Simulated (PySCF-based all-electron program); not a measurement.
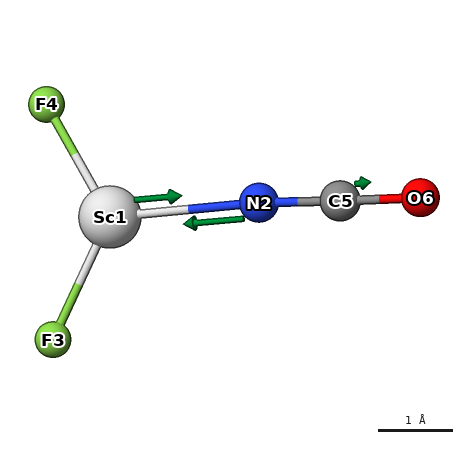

Arrows show the forces on the atoms, 0.3 Å of arrow for 1 eV/Å; forces under a tenth of the largest aren't drawn. Charge 0, singlet. Level of theory: PBE, all-electron, scalar-relativistic (Koelling-Harmon), large uncontracted Gaussian sets (PySCF-based all-electron program).

**On which atom is the force largest, and how large is it?**

On N2: 3.02 eV/Å.

**Along which bond is the force strongest?**

Sc1–N2, now 2.200 Å: the forces pull its atoms together, so a first step downhill shortens it.

List the force components in the frame of the picture (x right, y up, z towards the viewer), in eV/Å.

```
atom     Fx     Fy     Fz
 Sc1   2.18   0.20   0.92
  N2  −2.78  −0.25  −1.15
  F3  −0.10   0.19  −0.08
  F4  −0.09  −0.20  −0.01
  C5   0.75   0.10   0.30
  O6   0.04  −0.04   0.02
```
